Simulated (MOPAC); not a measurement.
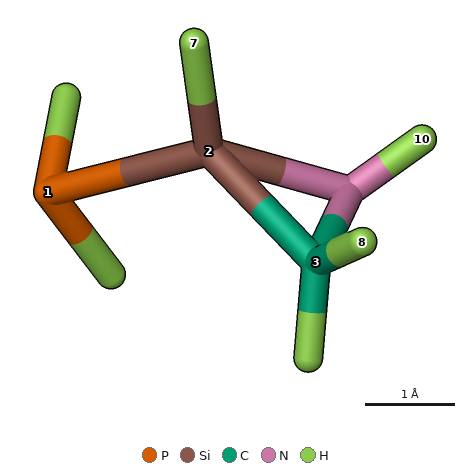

Fig. 1: The input geometry (stick view, seen at a tilt; atoms are numbered from 1 in the order of the input).

CH6NPSi: geometry relaxation (part 1 of 4)

- system: CH6NPSi
- method: PM6-D3, closed shell, dispersion D3 (MOPAC 23.2.5)

The atoms were displaced at random from an optimised geometry.

Input (calc.mop):
```
DISP GNORM=0.02 GRADIENTS CYCLES=300 BONDS EF PM6-D3 AUX(PRECISION=9) THREADS=1


P     -2.130600 1     0.944041 1    -0.085512 1
Si     0.032190 1     0.553847 1     0.354047 1
C      0.783004 1    -1.115298 1     0.609810 1
N      0.975263 1    -0.447703 1    -0.725111 1
H     -2.189758 1    -0.137171 1    -0.983486 1
H     -1.855879 1     1.891543 1    -1.054573 1
H      0.668172 1     1.686171 1     1.048171 1
H      1.645530 1    -1.170831 1     1.237016 1
H      0.204211 1    -2.044741 1     0.542567 1
H      1.921571 1    -0.248969 1    -0.981573 1
```

Launched with:
```bash
mopac calc.mop
```

What the program printed:
```
MOPAC v23.2.5
PM6-D3 CALCULATION RESULTS

 *  PM6-D3     - CORRECT DISPERSION USING D3 METHOD
 *  EF         - USE EF ROUTINE FOR MINIMUM SEARCH
 *  THREADS=1  - MULTI-THREADING NOT USED
 *  CYCLES=    - DO A MAXIMUM OF 300 STEPS
 *  GNORM      - EXIT WHEN GRADIENT NORM DROPS BELOW 0.020
 *  AUX        - OUTPUT AUXILIARY INFORMATION
 *  GRADIENTS  - ALL GRADIENTS TO BE PRINTED
 *  DISP       - PRINT DISPERSION AND HYDROGEN BOND ENERGIES
 *  BONDS      - FINAL BOND-ORDER MATRIX TO BE PRINTED
DISP GNORM=0.02 GRADIENTS CYCLES=300 BONDS EF PM6-D3 AUX(PRECISION=9) THREADS=1

   ATOM   CHEMICAL          X               Y               Z
  NUMBER   SYMBOL      (ANGSTROMS)     (ANGSTROMS)     (ANGSTROMS)

     1       P         -2.13060000  *   0.94404100  *  -0.08551200  *
     2      Si          0.03219000  *   0.55384700  *   0.35404700  *
     3       C          0.78300400  *  -1.11529800  *   0.60981000  *
     4       N          0.97526300  *  -0.44770300  *  -0.72511100  *
     5       H         -2.18975800  *  -0.13717100  *  -0.98348600  *
     6       H         -1.85587900  *   1.89154300  *  -1.05457300  *
     7       H          0.66817200  *   1.68617100  *   1.04817100  *
     8       H          1.64553000  *  -1.17083100  *   1.23701600  *
     9       H          0.20421100  *  -2.04474100  *   0.54256700  *
    10       H          1.92157100  *  -0.24896900  *  -0.98157300  *

          CARTESIAN COORDINATES

    NO.       ATOM           X           Y           Z

     1         P         -2.1306      0.9440     -0.0855
     2        Si          0.0322      0.5538      0.3540
     3         C          0.7830     -1.1153      0.6098
     4         N          0.9753     -0.4477     -0.7251
     5         H         -2.1898     -0.1372     -0.9835
     6         H         -1.8559      1.8915     -1.0546
     7         H          0.6682      1.6862      1.0482
     8         H          1.6455     -1.1708      1.2370
     9         H          0.2042     -2.0447      0.5426
    10         H          1.9216     -0.2490     -0.9816

           Empirical Formula: C H6 N P Si  =    10 atoms

      MOLECULAR POINT GROUP   :   C1

      RHF CALCULATION, NO. OF DOUBLY OCCUPIED LEVELS = 12

          Geometry optimization using EF

          DIAGONAL MATRIX USED AS START HESSIAN
```

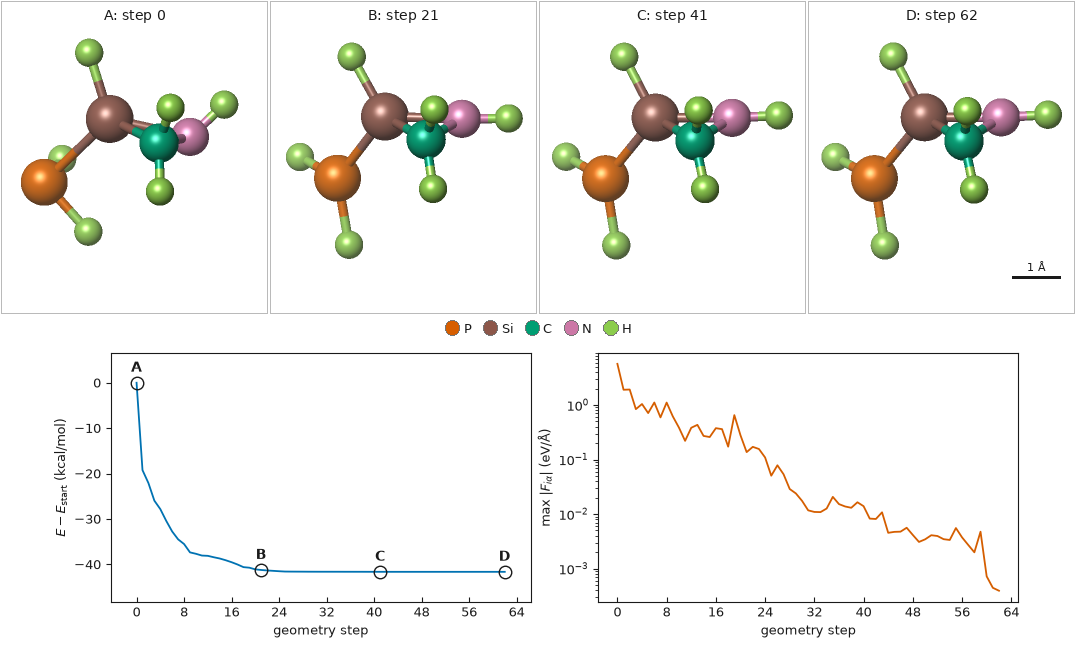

Fig. 2: Frames of the relaxation (ball-and-stick view, seen at a tilt) above the curves, on which the letters mark them (steps are counted from 0).

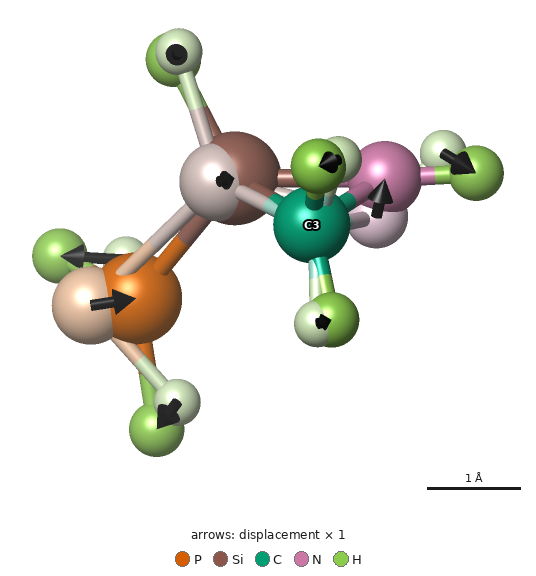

Fig. 3: Start (faint) and end (solid) with the displacements as black arrows, at true length (ball-and-stick view, seen at a tilt). The two geometries are laid on each other by the best rigid fit. H6 moves most after the best rigid fit: 0.73 Å. Largest moves by element: H 0.73 Å, P 0.50 Å, N 0.45 Å, Si 0.21 Å, C 0.07 Å. Among the contacts that change: P1–Si2 2.241 → 1.975 Å, Si2–N4 1.748 → 1.665 Å, P1–H6 1.383 → 1.448 Å, C3–N4 1.505 → 1.544 Å. Among the angles that change: Si2–N4–H10 123.7° → 168.7°, Si2–P1–H5 91.8° → 128.3°, Si2–P1–H6 93.7° → 119.7°. The energy falls by 41.6 kcal/mol in 62 geometry steps. The largest force component goes from 5.7 to 0.00039 eV/Å. (Atoms are counted from 1 in the order of the input.)

```
 CYCLE:     1 TIME:   0.008 TIME LEFT:  2.00D  GRAD.:   224.298 HEAT: -69.44785
 CYCLE:     2 TIME:   0.000 TIME LEFT:  2.00D  GRAD.:   104.380 HEAT: -88.68782
 CYCLE:     3 TIME:   0.008 TIME LEFT:  2.00D  GRAD.:   105.398 HEAT: -91.54583
 CYCLE:     4 TIME:   0.008 TIME LEFT:  2.00D  GRAD.:    49.346 HEAT: -95.41802
 CYCLE:     5 TIME:   0.000 TIME LEFT:  2.00D  GRAD.:    45.734 HEAT: -97.27187
 CYCLE:     6 TIME:   0.000 TIME LEFT:  2.00D  GRAD.:    33.407 HEAT: -99.87210
 CYCLE:     7 TIME:   0.008 TIME LEFT:  2.00D  GRAD.:    47.150 HEAT: -102.2076
 CYCLE:     8 TIME:   0.000 TIME LEFT:  2.00D  GRAD.:    31.249 HEAT: -103.9360
 CYCLE:     9 TIME:   0.008 TIME LEFT:  2.00D  GRAD.:    58.527 HEAT: -104.9689
 CYCLE:    10 TIME:   0.000 TIME LEFT:  2.00D  GRAD.:    29.344 HEAT: -106.8065
 CYCLE:    11 TIME:   0.008 TIME LEFT:  2.00D  GRAD.:    25.050 HEAT: -107.1164
 CYCLE:    12 TIME:   0.000 TIME LEFT:  2.00D  GRAD.:    12.868 HEAT: -107.5029
 CYCLE:    13 TIME:   0.000 TIME LEFT:  2.00D  GRAD.:    21.312 HEAT: -107.5659
 CYCLE:    14 TIME:   0.008 TIME LEFT:  2.00D  GRAD.:    18.810 HEAT: -107.8759
 CYCLE:    15 TIME:   0.000 TIME LEFT:  2.00D  GRAD.:    16.204 HEAT: -108.1507
 CYCLE:    16 TIME:   0.008 TIME LEFT:  2.00D  GRAD.:    14.290 HEAT: -108.5319
 CYCLE:    17 TIME:   0.000 TIME LEFT:  2.00D  GRAD.:    19.073 HEAT: -108.9686
 CYCLE:    18 TIME:   0.000 TIME LEFT:  2.00D  GRAD.:    16.727 HEAT: -109.4722
 CYCLE:    19 TIME:   0.008 TIME LEFT:  2.00D  GRAD.:    11.531 HEAT: -110.0559
 CYCLE:    20 TIME:   0.000 TIME LEFT:  2.00D  GRAD.:    27.093 HEAT: -110.1773
 CYCLE:    21 TIME:   0.008 TIME LEFT:  2.00D  GRAD.:    15.504 HEAT: -110.5475
 CYCLE:    22 TIME:   0.000 TIME LEFT:  2.00D  GRAD.:     6.397 HEAT: -110.6843
 CYCLE:    23 TIME:   0.000 TIME LEFT:  2.00D  GRAD.:     6.236 HEAT: -110.7904
 CYCLE:    24 TIME:   0.008 TIME LEFT:  2.00D  GRAD.:     7.413 HEAT: -110.8714
 CYCLE:    25 TIME:   0.000 TIME LEFT:  2.00D  GRAD.:     6.190 HEAT: -110.9559
 CYCLE:    26 TIME:   0.008 TIME LEFT:  2.00D  GRAD.:     2.967 HEAT: -111.0259
 CYCLE:    27 TIME:   0.000 TIME LEFT:  2.00D  GRAD.:     2.701 HEAT: -111.0391
 CYCLE:    28 TIME:   0.000 TIME LEFT:  2.00D  GRAD.:     2.227 HEAT: -111.0462
 CYCLE:    29 TIME:   0.008 TIME LEFT:  2.00D  GRAD.:     1.844 HEAT: -111.0523
 CYCLE:    30 TIME:   0.000 TIME LEFT:  2.00D  GRAD.:     1.277 HEAT: -111.0605
 CYCLE:    31 TIME:   0.000 TIME LEFT:  2.00D  GRAD.:     0.829 HEAT: -111.0641
 CYCLE:    32 TIME:   0.008 TIME LEFT:  2.00D  GRAD.:     0.792 HEAT: -111.0679
 CYCLE:    33 TIME:   0.000 TIME LEFT:  2.00D  GRAD.:     0.649 HEAT: -111.0682
 CYCLE:    34 TIME:   0.008 TIME LEFT:  2.00D  GRAD.:     0.594 HEAT: -111.0693
 CYCLE:    35 TIME:   0.000 TIME LEFT:  2.00D  GRAD.:     0.633 HEAT: -111.0704
 CYCLE:    36 TIME:   0.000 TIME LEFT:  2.00D  GRAD.:     0.980 HEAT: -111.0747
 CYCLE:    37 TIME:   0.008 TIME LEFT:  2.00D  GRAD.:     0.792 HEAT: -111.0756
 CYCLE:    38 TIME:   0.000 TIME LEFT:  2.00D  GRAD.:     0.805 HEAT: -111.0768
 CYCLE:    39 TIME:   0.008 TIME LEFT:  2.00D  GRAD.:     0.779 HEAT: -111.0781
 CYCLE:    40 TIME:   0.000 TIME LEFT:  2.00D  GRAD.:     0.850 HEAT: -111.0818
 CYCLE:    41 TIME:   0.008 TIME LEFT:  2.00D  GRAD.:     0.646 HEAT: -111.0828
 CYCLE:    42 TIME:   0.000 TIME LEFT:  2.00D  GRAD.:     0.472 HEAT: -111.0841
 CYCLE:    43 TIME:   0.000 TIME LEFT:  2.00D  GRAD.:     0.440 HEAT: -111.0852
 CYCLE:    44 TIME:   0.008 TIME LEFT:  2.00D  GRAD.:     0.513 HEAT: -111.0872
 CYCLE:    45 TIME:   0.000 TIME LEFT:  2.00D  GRAD.:     0.319 HEAT: -111.0875
 CYCLE:    46 TIME:   0.000 TIME LEFT:  2.00D  GRAD.:     0.246 HEAT: -111.0878
 CYCLE:    47 TIME:   0.008 TIME LEFT:  2.00D  GRAD.:     0.244 HEAT: -111.0881
 CYCLE:    48 TIME:   0.000 TIME LEFT:  2.00D  GRAD.:     0.249 HEAT: -111.0884
 CYCLE:    49 TIME:   0.008 TIME LEFT:  2.00D  GRAD.:     0.175 HEAT: -111.0884
 CYCLE:    50 TIME:   0.000 TIME LEFT:  2.00D  GRAD.:     0.149 HEAT: -111.0881
 CYCLE:    51 TIME:   0.000 TIME LEFT:  2.00D  GRAD.:     0.156 HEAT: -111.0882
 CYCLE:    52 TIME:   0.008 TIME LEFT:  2.00D  GRAD.:     0.231 HEAT: -111.0880
 CYCLE:    53 TIME:   0.000 TIME LEFT:  2.00D  GRAD.:     0.198 HEAT: -111.0882
 CYCLE:    54 TIME:   0.008 TIME LEFT:  2.00D  GRAD.:     0.160 HEAT: -111.0881
 CYCLE:    55 TIME:   0.000 TIME LEFT:  2.00D  GRAD.:     0.153 HEAT: -111.0883
 CYCLE:    56 TIME:   0.000 TIME LEFT:  2.00D  GRAD.:     0.228 HEAT: -111.0882
 CYCLE:    57 TIME:   0.008 TIME LEFT:  2.00D  GRAD.:     0.169 HEAT: -111.0885
 CYCLE:    58 TIME:   0.000 TIME LEFT:  2.00D  GRAD.:     0.143 HEAT: -111.0885
 CYCLE:    59 TIME:   0.008 TIME LEFT:  2.00D  GRAD.:     0.110 HEAT: -111.0887
 CYCLE:    60 TIME:   0.000 TIME LEFT:  2.00D  GRAD.:     0.276 HEAT: -111.0884
 CYCLE:    61 TIME:   0.000 TIME LEFT:  2.00D  GRAD.:     0.037 HEAT: -111.0888
 CYCLE:    62 TIME:   0.008 TIME LEFT:  2.00D  GRAD.:     0.025 HEAT: -111.0888
 CYCLE:    63 TIME:   0.000 TIME LEFT:  2.00D  GRAD.:     0.019 HEAT: -111.0888

     GRADIENT =  0.01873 IS LESS THAN CUTOFF =  0.02000

 -------------------------------------------------------------------------------
 DISP GNORM=0.02 GRADIENTS CYCLES=300 BONDS EF PM6-D3 AUX(PRECISION=9) THREADS=1

     GEOMETRY OPTIMISED USING EIGENVECTOR FOLLOWING (EF).
     SCF FIELD WAS ACHIEVED

                              PM6-D3 CALCULATION

          FINAL HEAT OF FORMATION =       -111.08879 KCAL/MOL =    -464.79551 KJ/MOL

          TOTAL ENERGY            =     -13935.69511 KCAL/MOL = ELECTRONIC ENERGY + CORE-CORE REPULSION
          ENERGY OF ATOMS         =      13826.52816 KCAL/MOL
                              SUM =       -109.16694 KCAL/MOL
          DISPERSION ENERGY       =         -1.40074 KCAL/MOL
          H-BOND ENERGY           =         -0.02304 KCAL/MOL
          MM CORRECTION FOR >N-   =         -0.49807 KCAL/MOL
                              SUM =       -111.08879 KCAL/MOL = FINAL HEAT OF FORMATION

          TOTAL ENERGY            =       -604.30894 EV
          ELECTRONIC ENERGY       =      -1909.00436 EV
          CORE-CORE REPULSION     =       1304.69542 EV
          COSMO AREA              =        122.70 SQUARE ANGSTROMS
          COSMO VOLUME            =        110.96 CUBIC ANGSTROMS

          GRADIENT NORM           =          0.01873          =       0.00592 PER ATOM
          IONIZATION POTENTIAL    =          8.936511 EV
          HOMO LUMO ENERGIES (EV) =         -8.937  0.161
          NO. OF FILLED LEVELS    =         12
          MOLECULAR WEIGHT        =         91.1244         POINT GROUP:  C1

          MOLECULAR DIMENSIONS (Angstroms)

            Atom       Atom       Distance
            H     8    H     6     5.47885
            H     5    H     7     3.79686
            H     6    H    10     2.54696

          SCF CALCULATIONS        =         65

          WALL-CLOCK TIME         =      0.219 SECONDS
          COMPUTATION TIME        =      0.212 SECONDS

       FINAL  POINT  AND  DERIVATIVES

   PARAMETER     ATOM    TYPE            VALUE        GRADIENT
      1          1  P    CARTESIAN X    -1.892776     -0.003026  KCAL/ANGSTROM
      2          1  P    CARTESIAN Y     0.831687     -0.004369  KCAL/ANGSTROM
      3          1  P    CARTESIAN Z    -0.198145     -0.006736  KCAL/ANGSTROM
      4          2 Si    CARTESIAN X     0.020773     -0.006041  KCAL/ANGSTROM
      5          2 Si    CARTESIAN Y     0.582880     -0.001660  KCAL/ANGSTROM
      6          2 Si    CARTESIAN Z     0.221271      0.005320  KCAL/ANGSTROM
      7          3  C    CARTESIAN X     0.685329      0.003122  KCAL/ANGSTROM
      8          3  C    CARTESIAN Y    -1.096449     -0.001900  KCAL/ANGSTROM
      9          3  C    CARTESIAN Z     0.658641     -0.000676  KCAL/ANGSTROM
     10          4  N    CARTESIAN X     1.177930      0.009060  KCAL/ANGSTROM
     11          4  N    CARTESIAN Y    -0.310353      0.003228  KCAL/ANGSTROM
     12          4  N    CARTESIAN Z    -0.575936     -0.000496  KCAL/ANGSTROM
     13          5  H    CARTESIAN X    -2.791371     -0.000511  KCAL/ANGSTROM
     14          5  H    CARTESIAN Y    -0.085053     -0.002062  KCAL/ANGSTROM
     15          5  H    CARTESIAN Z    -0.859335     -0.003383  KCAL/ANGSTROM
     16          6  H    CARTESIAN X    -2.435045      0.000476  KCAL/ANGSTROM
     17          6  H    CARTESIAN Y     2.170018     -0.001167  KCAL/ANGSTROM
     18          6  H    CARTESIAN Z    -0.308265     -0.001030  KCAL/ANGSTROM
     19          7  H    CARTESIAN X     0.441396     -0.001087  KCAL/ANGSTROM
     20          7  H    CARTESIAN Y     1.816488     -0.000326  KCAL/ANGSTROM
     21          7  H    CARTESIAN Z     0.888768      0.001607  KCAL/ANGSTROM
     22          8  H    CARTESIAN X     1.446167     -0.000174  KCAL/ANGSTROM
     23          8  H    CARTESIAN Y    -1.285038      0.001566  KCAL/ANGSTROM
     24          8  H    CARTESIAN Z     1.428570      0.000880  KCAL/ANGSTROM
     25          9  H    CARTESIAN X     0.192458     -0.000267  KCAL/ANGSTROM
     26          9  H    CARTESIAN Y    -2.052435      0.000704  KCAL/ANGSTROM
     27          9  H    CARTESIAN Z     0.439178     -0.001499  KCAL/ANGSTROM
     28         10  H    CARTESIAN X     1.863787     -0.001552  KCAL/ANGSTROM
     29         10  H    CARTESIAN Y    -0.695485      0.005986  KCAL/ANGSTROM
     30         10  H    CARTESIAN Z    -1.180186      0.006011  KCAL/ANGSTROM

   ATOM   CHEMICAL          X               Y               Z
  NUMBER   SYMBOL      (ANGSTROMS)     (ANGSTROMS)     (ANGSTROMS)

     1       P         -1.89277583  *   0.83168708  *  -0.19814538  *
     2      Si          0.02077310  *   0.58287985  *   0.22127125  *
     3       C          0.68532889  *  -1.09644895  *   0.65864141  *
     4       N          1.17793009  *  -0.31035302  *  -0.57593596  *
     5       H         -2.79137064  *  -0.08505341  *  -0.85933545  *
     6       H         -2.43504525  *   2.17001809  *  -0.30826489  *
     7       H          0.44139580  *   1.81648819  *   0.88876812  *
     8       H          1.44616720  *  -1.28503772  *   1.42856954  *
     9       H          0.19245757  *  -2.05243518  *   0.43917843  *
    10       H          1.86378694  *  -0.69548504  *  -1.18018564  *

                             CARTESIAN COORDINATES

   1    P       -1.892775834     0.831687078    -0.198145376
   2   Si        0.020773101     0.582879851     0.221271250
   3    C        0.685328886    -1.096448948     0.658641405
   4    N        1.177930092    -0.310353024    -0.575935960
   5    H       -2.791370644    -0.085053411    -0.859335449
   6    H       -2.435045249     2.170018087    -0.308264890
   7    H        0.441395799     1.816488188     0.888768119
   8    H        1.446167201    -1.285037719     1.428569535
   9    H        0.192457570    -2.052435182     0.439178427
  10    H        1.863786942    -0.695485039    -1.180185638

           Empirical Formula: C H6 N P Si  =    10 atoms

      MOLECULAR POINT GROUP   :   C1

                  EIGENVALUES
 -30.27274 -22.56538 -21.91666 -18.38854 -15.61029 -14.95968 -14.14304 -12.38700
 -11.55761  -9.94576  -9.66847  -8.93651   0.16144   0.63395   0.98416   1.63696
   2.65180   2.86446   3.56955   4.17608   4.28890   4.73500   4.77103   5.05912
   6.31744   6.83981   7.77667 127.85627 127.94628 128.36688 128.45370 128.57209

              NET ATOMIC CHARGES AND DIPOLE CONTRIBUTIONS
```
